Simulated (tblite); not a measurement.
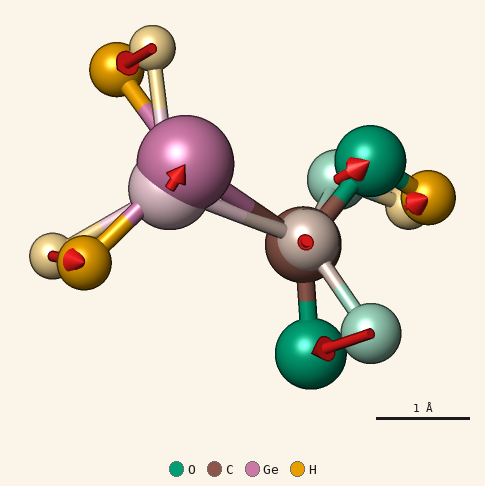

A relaxation of CH$_{3}$GeO$_{2}$ (multiplicity 2). The starting structure is drawn faded, the final one solid; red arrows show the displacements, at their true length. The two geometries are superimposed by the best rigid fit.

Style: ball-and-stick. Shown at a tilt.

The calculation used tblite 0.8.0, GFN2-xTB geometry optimisation, gas phase. 

What did the optimiser do to the structure, and how much energy did it gain?

After 75 geometry steps the energy has fallen by 65.8 kJ/mol. The largest move after the best rigid fit is that of an O atom, 0.97 Å. Largest moves by element: O 0.97 Å, H 0.82 Å, Ge 0.33 Å, C 0.17 Å. Some distances before and after: C–Ge 1.913 → 2.016 Å, C–O 1.274 → 1.198 Å, C–O 1.387 → 1.323 Å, H–O 1.002 → 0.975 Å. Among the angles between lasting bonds that change: O–C–Ge 120.5° → 110.7°, H–Ge–H 109.8° → 100.6°, C–O–H 121.5° → 112.5°. Among other motions, groups turn about C–Ge by about 75°. The run took 0.19 s on 1 thread of Arm Neoverse V2 (shared host).
